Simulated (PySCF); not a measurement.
**C₂H₇FOSi₂: core-level calculation**

The run: core-level calculation of C₂H₇FOSi₂. Method and program: delta-SCF UKS SCAN, pcX-2 on the ionised atom, pcseg-1 elsewhere, non-relativistic (PySCF 2.14.0).

It belongs to a series of runs on one base structure; here: no relativity. Figures and captions count atoms from 1; the log counts them from 0 in places.

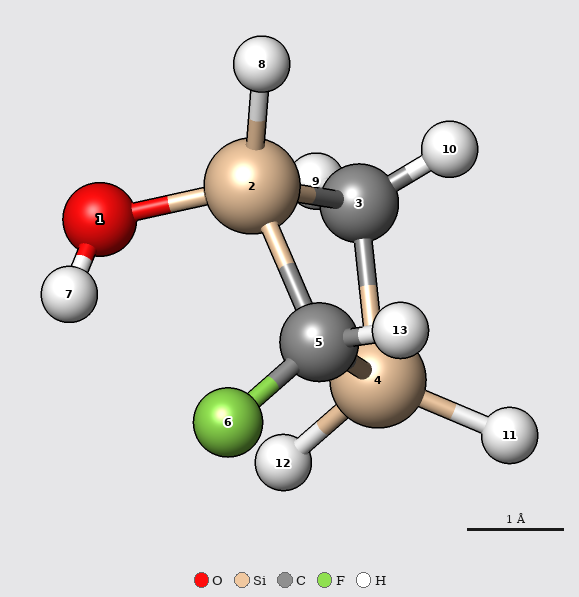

The structure as given in the input (ball-and-stick view, seen at a tilt; atoms are numbered from 1 in the order of the input). Bond lengths as drawn: C–F 1.39 Å, C–H 1.10 to 1.11 Å, C–Si 1.89 to 1.93 Å, H–O 0.97 Å, H–Si 1.49 to 1.50 Å and O–Si 1.67 Å.

The input
```
{"job": {"kind": "xps", "x2c": false}, "charge": 0, "multiplicity": 1}
O     -1.860401    -0.819457    -0.865819
Si    -1.125895     0.434859    -0.051463
C      0.401845     1.059248    -0.966513
Si     1.415658    -0.266489    -0.049391
C     -0.006616    -0.420677     1.245000
F     -0.421958    -1.691926     1.617529
H     -1.827749    -1.645273    -0.367412
H     -2.131526     1.451276     0.378915
H      0.379584     0.997635    -2.064091
H      0.683103     2.085205    -0.676650
H      2.753179     0.151422     0.471897
H      1.544449    -1.525683    -0.839039
H      0.203002     0.177340     2.151105
```

The first line tells a small driver script what to run in PySCF; the rest is the geometry in Å.

Run on 1 CPU thread, shared host.

Launched with:
```bash
OMP_NUM_THREADS=1 python <driver script> task.json out
```

Log
```
ground state, core basis on atom 0 (O), 158 functions
  cycle   1  E = -834.20917976  |g| = 9.58e-01
  cycle   2  E = -833.73259298  |g| = 1.81e+00
  cycle   3  E = -834.36853219  |g| = 2.39e-01
  cycle   4  E = -834.37936642  |g| = 9.66e-02
  cycle   5  E = -834.38174881  |g| = 1.43e-02
  cycle   6  E = -834.38179308  |g| = 6.32e-03
  cycle   7  E = -834.38180719  |g| = 3.18e-03
  cycle   8  E = -834.38180742  |g| = 6.56e-04
  cycle   9  E = -834.38180894  |g| = 1.28e-04
  E(ground) = -834.44658421 Eh
hole in O 1s of atom 0
  cycle   1  E = -813.79167601  |g| = 2.21e+00
[... 103 cycles left out ...]
  cycle   1  E = -808.07164539  |g| = 2.58e+00
  cycle   2  E = -806.54548719  |g| = 2.57e+00
  cycle   3  E = -808.17166650  |g| = 1.14e+00
  cycle   4  E = -808.92155625  |g| = 3.54e-01
  cycle   5  E = -808.96288139  |g| = 1.45e-01
  cycle   6  E = -808.96951997  |g| = 7.42e-02
  cycle   7  E = -808.97164846  |g| = 1.20e-02
  cycle   8  E = -808.97171397  |g| = 4.71e-03
  cycle   9  E = -808.97172522  |g| = 1.40e-03
  cycle  10  E = -808.97172500  |g| = 3.25e-04
  E(ion) = -809.04723358 Eh   <S^2> = 0.7573   hole on atom = 1.000   binding energy = 691.590 eV
```

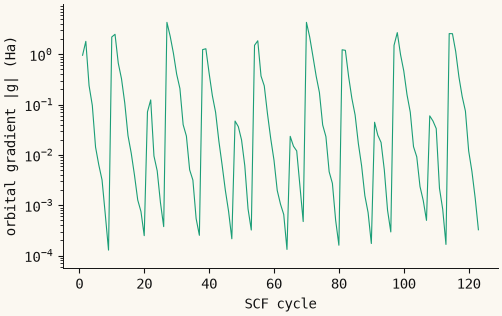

Convergence of the self-consistent field: orbital gradient |g| against the SCF cycle. All cycles printed in the log are drawn one after another.

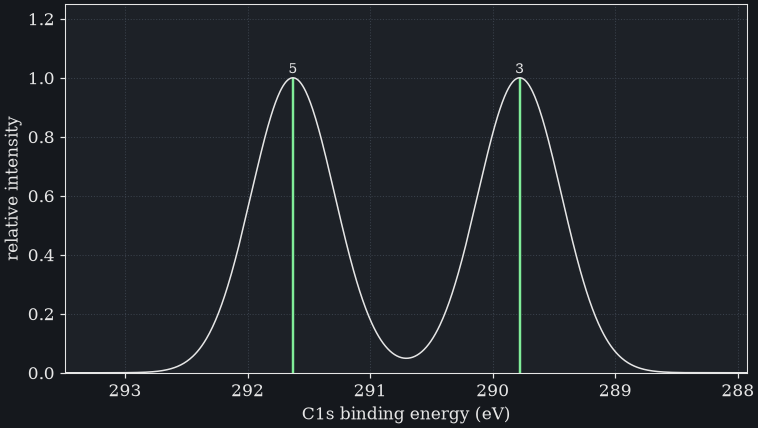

C1s binding energies by ΔSCF of the atoms computed, labelled by atom number, with a Gaussian envelope of 0.8 eV full width. They run from 289.78 eV (atom 3) to 291.63 eV (atom 5).

Results in brief

| quantity | value |
| --- | --- |
| outcome | converged |
| wall time | 97 s |
| peak memory | 0.64 GiB |

Hardware: one thread of Arm Neoverse N1. The machine was shared with other jobs.
